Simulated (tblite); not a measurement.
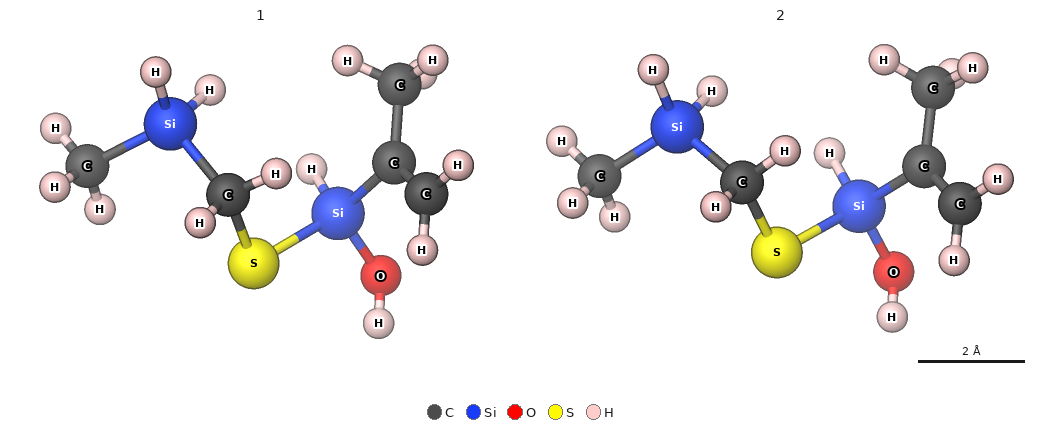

Two geometries of C5H14OSSi2, drawn at one scale. One is the start of a relaxation, the other its converged end. A ball-and-stick model, seen at a tilt.

All numbers below come from tblite, GFN2-xTB geometry optimisation, gas phase. 

Q: Which geometry has the lower energy?

A: Structure 1 is the relaxed one. An H atom moves most after the best rigid fit: 0.50 Å. Largest moves by element: H 0.50 Å, C 0.33 Å, Si 0.28 Å, S 0.27 Å, O 0.16 Å. Among the contacts that change: C–Si 1.855 → 1.906 Å, C–Si 1.845 → 1.893 Å, C–Si 1.865 → 1.894 Å, H–O 0.974 → 0.954 Å. Bond angles that change, for instance: Si–O–H 114.4° → 121.8°, O–Si–H 111.1° → 104.3°, C–Si–C 113.6° → 109.1°. After 139 geometry steps the energy has fallen by 5.43 kcal/mol. The run took 1.6 s on 1 thread of Arm Neoverse V1 (shared host).
